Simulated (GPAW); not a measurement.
# Run report: CH3Cl2Si, calculation of the molecule and its ions (part 1 of 3)

CH3Cl2Si, multiplicity 2, SMILES C[Si](Cl)Cl, computed with PBE/dzp, UKS, scalar-relativistic datasets (GPAW 26.7.0).

The geometry comes from this level: GFN2-xTB.

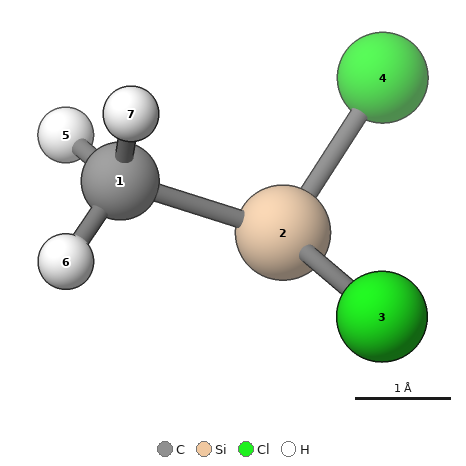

**Figure 1.** The structure (ball-and-stick view, seen at a tilt; atoms are numbered from 1 in the order of the input). Bond lengths as drawn: Cl–Si 2.04 Å, C–H 1.09 Å and C–Si 1.90 Å.

## The input (gs.py)
```python
from ase.io import read
from gpaw import GPAW

atoms = read('gs.xyz')
atoms.center(vacuum=4.5)

energies = {}
for name, charge, unpaired in [('neutral', 0, 1), ('oxidised', 1, 0)]:
    atoms.set_initial_magnetic_moments([unpaired / len(atoms)] * len(atoms))
    dft = GPAW(mode='lcao',
               basis='dzp',
               h=0.22,
               xc='PBE',
               charge=charge,
               occupations={'name': 'fermi-dirac', 'width': 0.01, 'fixmagmom': unpaired > 0},
               maxiter=100,
               symmetry='off',
               txt='-')
    atoms.calc = dft
    energies[name] = atoms.get_potential_energy()
    print(f'{name:10} {energies[name]:12.5f} eV')

ip = energies['oxidised'] - energies['neutral']
print(f'Vertical IP = {ip:.3f} eV')
```

## File gs.xyz
```
7

C     -0.177890     0.865500    -0.131660
Si    -0.291140    -0.926500     0.504110
Cl     1.425350    -1.415330     1.492580
Cl    -0.510340    -2.204250    -1.071310
H     -1.075310     1.149520    -0.671980
H     -0.039960     1.564820     0.686650
H      0.669290     0.966230    -0.808390
```

Launched with:
```bash
python3 gs.py
```

## The program's output
```
__  _  _
 | _ |_)|_||  |
 |__||  | ||/\| - 26.7.0

units:  Angstrom and eV
cores:  1
OpenMP: False

Versions:
  Python: 3.12.14
  ASE:    3.29.0
  Numpy:  2.5.5
  Scipy:  1.18.1
  Libxc:  7.0.0

        _gpaw.cpython-312-aarch64-linux-gnu.so

Input parameters:
  mode=LCAO(),
  basis={'default': 'dzp'},
  charge=0.0,
  h=0.22,
  maxiter=100,
  occupations=Occupations(name='fermi-dirac', width=0.01, fixmagmom=True),
  symmetry=Symmetry(point_group=False, time_reversal=False),
  xc=XC(name='PBE')
         .---------------------------.
        /|                           |
       / |                           |
      /  |                           |
     /   |                           |
    /    |                           |
   /     |                           |
  /      |                           |
 *       |                           |
 |       |          H                |
 |       |           Cl              |
 |       |       SiC H               |
 |       |                           |
 |       |                           |
 |       .------Cl-------------------.
 |      /                           /
 |     /                           /
 |    /                           /
 |   /                           /
 |  /                           /
 | /                           /
 |/                           /
 *---------------------------*

Atoms  # Å, Bohr magnetons
|   | symbol |        x |        y |        z |    initial magnetic moments |
|---|--------|----------|----------|----------|-----------------------------|
| 0 |      C | 5.397420 | 7.569750 | 5.439650 | ( 0.0000,  0.0000,  0.1429) |
| 1 |     Si | 5.284170 | 5.777750 | 6.075420 | ( 0.0000,  0.0000,  0.1429) |
| 2 |     Cl | 7.000660 | 5.288920 | 7.063890 | ( 0.0000,  0.0000,  0.1429) |
| 3 |     Cl | 5.064970 | 4.500000 | 4.500000 | ( 0.0000,  0.0000,  0.1429) |
| 4 |      H | 4.500000 | 7.853770 | 4.899330 | ( 0.0000,  0.0000,  0.1429) |
| 5 |      H | 5.535350 | 8.269070 | 6.257960 | ( 0.0000,  0.0000,  0.1429) |
| 6 |      H | 6.244600 | 7.670480 | 4.762920 | ( 0.0000,  0.0000,  0.1429) |

Unit cell  # Å
| periodic |         x |         y |         z |   lengths |    angles |
|----------|-----------|-----------|-----------|-----------|-----------|
|       no | 11.500660 |  0.000000 |  0.000000 | 11.500660 | 90.000000 |
|       no |  0.000000 | 12.769070 |  0.000000 | 12.769070 | 90.000000 |
|       no |  0.000000 |  0.000000 | 11.563890 | 11.563890 | 90.000000 |

Number of symmetries: 1
Symmetry operations  # r_c * U_cc + t_c -> r_c
|   | kind |            matrix            |
|---|------|------------------------------|
| 0 |  E   |  1, 0, 0,  0, 1, 0,  0, 0, 1 |

BZ-sampling:
  Number of BZ points: 1
  Number of IBZ points: 1

  Monkhorst-Pack size: [1, 1, 1]
  Monkhorst-Pack shift: [0, 0, 0]

K-points  # in reciprocal-cell coordinates
|   |                                coordinates |     weight |
|---|--------------------------------------------|------------|
| 0 | (  0.00000000,   0.00000000,   0.00000000) | 1.00000000 |

basis functions: 67
Spin-components: 2 (collinear spins)
Bands:           19
Projectors:      29
Spin-degeneracy: 1
Datatype:        <class 'float'>

  Storage: CPU
  Wave functions: 20_368 bytes (20_368 per core)

Parallelization:
  kpt:    1
  domain: 1
  band:   1

Density:
  Valence electrons: 25.0
  Components: 2
  Grid points: [52 60 52]
  Charge: 0.0  # |e|

Potential:
  Grid points: [52 60 52]

species:
  C:
    name:    Carbon
    Z:       6.0
    valence: 4
    core:    2
    charge:  0.0  # [|e|]
    file:    C.PBE.gz
    compensation charges:
      type: gauss
      rc: 0.20  # [Å]
      lmax: 2
    cutoffs:
      filter: 1.14  # [Å]
      core: 1.14  # [Å]
    projectors
    | kind |    occ | energy [eV] | rcut [Å] |
    |------|--------|-------------|----------|
    |   2s |  2.000 |     -13.751 |    0.635 |
    |   2p |  2.000 |      -5.284 |    0.635 |
    |    s |        |      13.461 |    0.635 |
    |    p |        |      21.927 |    0.635 |
    |    d |        |       0.000 |    0.635 |

    LCAO basis set for C:
      Name: dzp
      File: C.dzp.basis.gz
      Number of radial functions: 5
      Number of spherical harmonics: 13
        l=0, rc=5.5469 Bohr: 2s-sz confined orbital
        l=1, rc=6.6719 Bohr: 2p-sz confined orbital
        l=0, rc=3.0312 Bohr: 2s-dz split-valence wave
        l=1, rc=3.7500 Bohr: 2p-dz split-valence wave
        l=2, rc=6.6719 Bohr: d-type Gaussian polarization
      Number of RI-basis functions 0

  Si:
    name:    Silicon
    Z:       14.0
    valence: 4
    core:    10
    charge:  0.0  # [|e|]
    file:    Si.PBE.gz
    compensation charges:
      type: gauss
      rc: 0.33  # [Å]
      lmax: 2
    cutoffs:
      filter: 1.86  # [Å]
      core: 2.06  # [Å]
    projectors
    | kind |    occ | energy [eV] | rcut [Å] |
    |------|--------|-------------|----------|
    |   3s |  2.000 |     -10.812 |    1.058 |
    |   3p |  2.000 |      -4.081 |    1.058 |
    |    s |        |      16.399 |    1.058 |
    |    p |        |      23.130 |    1.058 |
    |    d |        |       0.000 |    1.058 |

    LCAO basis set for Si:
      Name: dzp
      File: Si.dzp.basis.gz
      Number of radial functions: 5
      Number of spherical harmonics: 13
        l=0, rc=6.8594 Bohr: 3s-sz confined orbital
        l=1, rc=9.0625 Bohr: 3p-sz confined orbital
        l=0, rc=3.8906 Bohr: 3s-dz split-valence wave
        l=1, rc=5.2344 Bohr: 3p-dz split-valence wave
        l=2, rc=9.0625 Bohr: d-type Gaussian polarization
      Number of RI-basis functions 0

  Cl:
    name:    Chlorine
    Z:       17.0
    valence: 7
    core:    10
    charge:  0.0  # [|e|]
    file:    Cl.PBE.gz
    compensation charges:
      type: gauss
      rc: 0.25  # [Å]
      lmax: 2
    cutoffs:
      filter: 1.40  # [Å]
      core: 1.49  # [Å]
    projectors
    | kind |    occ | energy [eV] | rcut [Å] |
    |------|--------|-------------|----------|
    |   3s |  2.000 |     -20.689 |    0.794 |
    |   3p |  5.000 |      -8.594 |    0.794 |
    |    s |        |       6.523 |    0.794 |
    |    p |        |      18.617 |    0.794 |
    |    d |        |       0.000 |    0.794 |

    LCAO basis set for Cl:
      Name: dzp
      File: Cl.dzp.basis.gz
      Number of radial functions: 5
      Number of spherical harmonics: 13
        l=0, rc=5.1719 Bohr: 3s-sz confined orbital
        l=1, rc=6.2656 Bohr: 3p-sz confined orbital
        l=0, rc=2.8281 Bohr: 3s-dz split-valence wave
        l=1, rc=3.5156 Bohr: 3p-dz split-valence wave
        l=2, rc=6.2656 Bohr: d-type Gaussian polarization
      Number of RI-basis functions 0

  H:
    name:    Hydrogen
    Z:       1.0
    valence: 1
    core:    0
    charge:  0.0  # [|e|]
    file:    H.PBE.gz
    compensation charges:
      type: gauss
      rc: 0.15  # [Å]
      lmax: 2
    cutoffs:
      filter: 0.85  # [Å]
      core: 0.53  # [Å]
    projectors
    | kind |    occ | energy [eV] | rcut [Å] |
    |------|--------|-------------|----------|
    |   1s |  1.000 |      -6.494 |    0.476 |
    |    s |        |      20.717 |    0.476 |
    |    p |        |       0.000 |    0.476 |

    LCAO basis set for H:
      Name: dzp
      File: H.dzp.basis.gz
      Number of radial functions: 3
      Number of spherical harmonics: 5
        l=0, rc=6.4219 Bohr: 1s-sz confined orbital
        l=0, rc=3.6094 Bohr: 1s-dz split-valence wave
        l=1, rc=6.4219 Bohr: p-type Gaussian polarization
      Number of RI-basis functions 0

Reference energy: -34061.341644  # eV

eigensolver:
  <gpaw.new.lcao.eigensolver.LCAOEigensolver object at 0xee8b6112f0b0>
density mixing:
  MSR1-Mixer
  Pratt-step length: 0.05
  Maximum mixing coefficient: 0.75
  Old densities: 10
  SVD Regularization: 0.005
  Good broyden scale: 1.0
  Trust region scale: 1.0
  Backstep threshold: 4.0
  History deletion threshold: 6.0
  Fourier metric: weight=20.0, sigma=0.015

occupation numbers:
  Fixed magnetic moment: 1.000
  Fermi-Dirac:
    width: 0.0100  # eV

FastPoissonSolver using
    Stencil: 6*3+1=19 point O(h^6) finite-difference Laplacian
    FFT axes: []
    FST axes: [np.int64(0), np.int64(2), np.int64(1)]

xc functional:
  name: PBE with 2 nearest neighbor stencil
interpolation: tri-quintic # 5. degree polynomial

         .---------------------------.
        /|                           |
       / |                           |
      /  |                           |
     /   |                           |
    /    |                           |
   /     |                           |
  /      |                           |
 *       |                           |
 |       |          H                |
 |       |           Cl              |
 |       |       SiC H               |
 |       |                           |
 |       |                           |
 |       .------Cl-------------------.
 |      /                           /
 |     /                           /
 |    /                           /
 |   /                           /
 |  /                           /
 | /                           /
 |/                           /
 *---------------------------*

Atoms  # Å, Bohr magnetons
|   | symbol |        x |        y |        z |    initial magnetic moments |
|---|--------|----------|----------|----------|-----------------------------|
| 0 |      C | 5.397420 | 7.569750 | 5.439650 | ( 0.0000,  0.0000,  0.1429) |
| 1 |     Si | 5.284170 | 5.777750 | 6.075420 | ( 0.0000,  0.0000,  0.1429) |
| 2 |     Cl | 7.000660 | 5.288920 | 7.063890 | ( 0.0000,  0.0000,  0.1429) |
| 3 |     Cl | 5.064970 | 4.500000 | 4.500000 | ( 0.0000,  0.0000,  0.1429) |
| 4 |      H | 4.500000 | 7.853770 | 4.899330 | ( 0.0000,  0.0000,  0.1429) |
| 5 |      H | 5.535350 | 8.269070 | 6.257960 | ( 0.0000,  0.0000,  0.1429) |
| 6 |      H | 6.244600 | 7.670480 | 4.762920 | ( 0.0000,  0.0000,  0.1429) |

Unit cell  # Å
| periodic |         x |         y |         z |   lengths |    angles |
|----------|-----------|-----------|-----------|-----------|-----------|
|       no | 11.500660 |  0.000000 |  0.000000 | 11.500660 | 90.000000 |
|       no |  0.000000 | 12.769070 |  0.000000 | 12.769070 | 90.000000 |
|       no |  0.000000 |  0.000000 | 11.563890 | 11.563890 | 90.000000 |

Number of symmetries: 1
Symmetry operations  # r_c * U_cc + t_c -> r_c
|   | kind |            matrix            |
|---|------|------------------------------|
| 0 |  E   |  1, 0, 0,  0, 1, 0,  0, 0, 1 |

BZ-sampling:
  Number of BZ points: 1
  Number of IBZ points: 1

  Monkhorst-Pack size: [1, 1, 1]
  Monkhorst-Pack shift: [0, 0, 0]

K-points  # in reciprocal-cell coordinates
|   |                                coordinates |     weight |
|---|--------------------------------------------|------------|
| 0 | (  0.00000000,   0.00000000,   0.00000000) | 1.00000000 |

basis functions: 67
Spin-components: 2 (collinear spins)
Bands:           19
Projectors:      29
Spin-degeneracy: 1
Datatype:        <class 'float'>

  Storage: CPU
  Wave functions: 20_368 bytes (20_368 per core)

Parallelization:
  kpt:    1
  domain: 1
  band:   1

Density:
  Valence electrons: 25.0
  Components: 2
  Grid points: [52 60 52]
  Charge: 0.0  # |e|

Potential:
  Grid points: [52 60 52]

species:
  C:
    name:    Carbon
    Z:       6.0
    valence: 4
    core:    2
    charge:  0.0  # [|e|]
    file:    C.PBE.gz
    compensation charges:
      type: gauss
      rc: 0.20  # [Å]
      lmax: 2
    cutoffs:
      filter: 1.14  # [Å]
      core: 1.14  # [Å]
    projectors
    | kind |    occ | energy [eV] | rcut [Å] |
    |------|--------|-------------|----------|
    |   2s |  2.000 |     -13.751 |    0.635 |
    |   2p |  2.000 |      -5.284 |    0.635 |
    |    s |        |      13.461 |    0.635 |
    |    p |        |      21.927 |    0.635 |
    |    d |        |       0.000 |    0.635 |

    LCAO basis set for C:
      Name: dzp
      File: C.dzp.basis.gz
      Number of radial functions: 5
      Number of spherical harmonics: 13
        l=0, rc=5.5469 Bohr: 2s-sz confined orbital
        l=1, rc=6.6719 Bohr: 2p-sz confined orbital
        l=0, rc=3.0312 Bohr: 2s-dz split-valence wave
        l=1, rc=3.7500 Bohr: 2p-dz split-valence wave
        l=2, rc=6.6719 Bohr: d-type Gaussian polarization
      Number of RI-basis functions 0

  Si:
    name:    Silicon
    Z:       14.0
    valence: 4
    core:    10
    charge:  0.0  # [|e|]
    file:    Si.PBE.gz
    compensation charges:
      type: gauss
      rc: 0.33  # [Å]
      lmax: 2
    cutoffs:
      filter: 1.86  # [Å]
      core: 2.06  # [Å]
    projectors
    | kind |    occ | energy [eV] | rcut [Å] |
    |------|--------|-------------|----------|
    |   3s |  2.000 |     -10.812 |    1.058 |
    |   3p |  2.000 |      -4.081 |    1.058 |
    |    s |        |      16.399 |    1.058 |
    |    p |        |      23.130 |    1.058 |
    |    d |        |       0.000 |    1.058 |

    LCAO basis set for Si:
      Name: dzp
      File: Si.dzp.basis.gz
      Number of radial functions: 5
      Number of spherical harmonics: 13
        l=0, rc=6.8594 Bohr: 3s-sz confined orbital
        l=1, rc=9.0625 Bohr: 3p-sz confined orbital
        l=0, rc=3.8906 Bohr: 3s-dz split-valence wave
        l=1, rc=5.2344 Bohr: 3p-dz split-valence wave
        l=2, rc=9.0625 Bohr: d-type Gaussian polarization
      Number of RI-basis functions 0

  Cl:
    name:    Chlorine
    Z:       17.0
    valence: 7
    core:    10
    charge:  0.0  # [|e|]
    file:    Cl.PBE.gz
    compensation charges:
      type: gauss
      rc: 0.25  # [Å]
      lmax: 2
    cutoffs:
      filter: 1.40  # [Å]
      core: 1.49  # [Å]
    projectors
    | kind |    occ | energy [eV] | rcut [Å] |
    |------|--------|-------------|----------|
    |   3s |  2.000 |     -20.689 |    0.794 |
    |   3p |  5.000 |      -8.594 |    0.794 |
    |    s |        |       6.523 |    0.794 |
    |    p |        |      18.617 |    0.794 |
    |    d |        |       0.000 |    0.794 |

    LCAO basis set for Cl:
      Name: dzp
      File: Cl.dzp.basis.gz
      Number of radial functions: 5
      Number of spherical harmonics: 13
        l=0, rc=5.1719 Bohr: 3s-sz confined orbital
        l=1, rc=6.2656 Bohr: 3p-sz confined orbital
        l=0, rc=2.8281 Bohr: 3s-dz split-valence wave
        l=1, rc=3.5156 Bohr: 3p-dz split-valence wave
        l=2, rc=6.2656 Bohr: d-type Gaussian polarization
      Number of RI-basis functions 0

  H:
    name:    Hydrogen
    Z:       1.0
    valence: 1
    core:    0
    charge:  0.0  # [|e|]
    file:    H.PBE.gz
    compensation charges:
      type: gauss
      rc: 0.15  # [Å]
      lmax: 2
    cutoffs:
      filter: 0.85  # [Å]
      core: 0.53  # [Å]
    projectors
    | kind |    occ | energy [eV] | rcut [Å] |
    |------|--------|-------------|----------|
    |   1s |  1.000 |      -6.494 |    0.476 |
    |    s |        |      20.717 |    0.476 |
    |    p |        |       0.000 |    0.476 |

    LCAO basis set for H:
      Name: dzp
      File: H.dzp.basis.gz
      Number of radial functions: 3
      Number of spherical harmonics: 5
        l=0, rc=6.4219 Bohr: 1s-sz confined orbital
        l=0, rc=3.6094 Bohr: 1s-dz split-valence wave
        l=1, rc=6.4219 Bohr: p-type Gaussian polarization
      Number of RI-basis functions 0

Reference energy: -34061.341644  # eV

eigensolver:
  <gpaw.new.lcao.eigensolver.LCAOEigensolver object at 0xee8b578b43e0>
density mixing:
  MSR1-Mixer
  Pratt-step length: 0.05
  Maximum mixing coefficient: 0.75
  Old densities: 10
  SVD Regularization: 0.005
  Good broyden scale: 1.0
  Trust region scale: 1.0
  Backstep threshold: 4.0
  History deletion threshold: 6.0
  Fourier metric: weight=20.0, sigma=0.015

occupation numbers:
  Fixed magnetic moment: 1.000
  Fermi-Dirac:
    width: 0.0100  # eV

FastPoissonSolver using
    Stencil: 6*3+1=19 point O(h^6) finite-difference Laplacian
    FFT axes: []
    FST axes: [np.int64(0), np.int64(2), np.int64(1)]

xc functional:
  name: PBE with 2 nearest neighbor stencil
interpolation: tri-quintic # 5. degree polynomial

Initialization done in: 3.800 s

convergence criteria:
- Maximum [total energy] change in last 3 cyles: 0.0005 eV / valence electron
- Maximum integral of absolute [dens]ity change: 0.0001 electrons / valence electron
- Maximum integral of absolute [eigenst]ate change: 4e-08 eV^2 / valence electron
maximum number of iterations: 100

SCF iterations
|iter     |     time |      energy | eigst |  dens |  magmom |
|---------|----------|-------------|-------|-------|---------|
|iter:   1| 00:00:04 |  -30.175431 |      c|       |  +0.9990|
|iter:   2| 00:00:05 |  -29.832870 |      c| -0.75 |  +0.9990|
|iter:   3| 00:00:06 |  -28.839534 |      c| -0.78 |  +0.9997|
|iter:   4| 00:00:07 |  -28.877436 |      c| -1.32 |  +0.9999|
|iter:   5| 00:00:08 |  -28.888004 |      c| -1.71 |  +1.0000|
|iter:   6| 00:00:08 |  -28.888858c|      c| -2.44 |  +1.0000|
|iter:   7| 00:00:09 |  -28.889025c|      c| -2.84 |  +1.0000|
|iter:   8| 00:00:10 |  -28.889036c|      c| -3.38 |  +1.0000|
|iter:   9| 00:00:11 |  -28.889038c|      c| -3.72 |  +1.0000|
|iter:  10| 00:00:12 |  -28.889038c|      c| -4.25c|  +1.0000|
```

Timing: the GPAW run behind this (7 atoms in its input) needed 20 s (wall time) on one thread of Arm Neoverse V1. The host was shared with other jobs, which can slow a run.
